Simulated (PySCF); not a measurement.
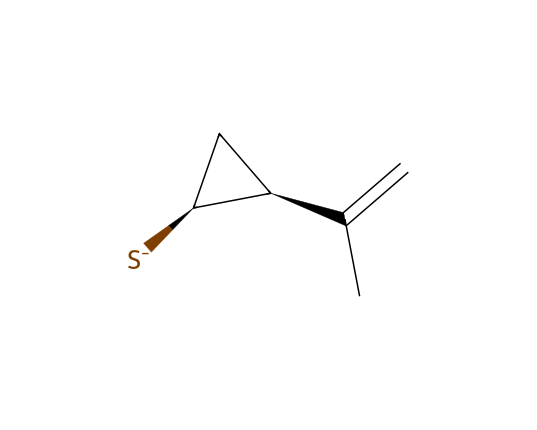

State: charge −1, singlet. The geometry was computed by an optimisation with GFN2-xTB. No frequency run is at hand to confirm it as a minimum. Level of theory: PBE0/def2-SVPD, gas phase (PySCF 2.14.0).

**What is the mean static polarisability?**

117.3 bohr³.

**Estimate the HOMO energy (Kohn–Sham orbital).**

−0.28 eV.

Run time: the TDDFT PBE0/def2-SVPD run behind this (16 atoms in its input) took 64 s (wall time) on one thread of Arm Neoverse N1, with a peak memory of 0.86 GiB. The host was shared with other jobs, which can slow a run.
